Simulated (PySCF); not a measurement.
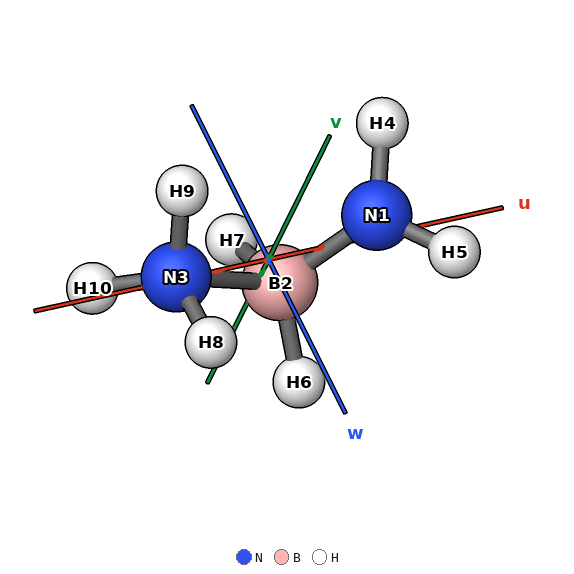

The lines u, v and w are the principal axes of the static dipole polarisability. Geometry: a distorted geometry made from a computed GFN2-xTB structure, not a minimum. Computed with CAM-B3LYP/def2-SVPD (PySCF 2.14.0).

Along which axis is the molecule most polarisable, and along which least?

Most along u, least along w.

Give the three principal values.

u 45.1, v 41.0, w 38.6 bohr³; mean 41.6, anisotropy 5.8 bohr³.

Timing: the TDDFT CAM-B3LYP/def2-SVPD run behind this (10 atoms in its input) took 5.8 s (wall time) on one thread (processor not recorded).
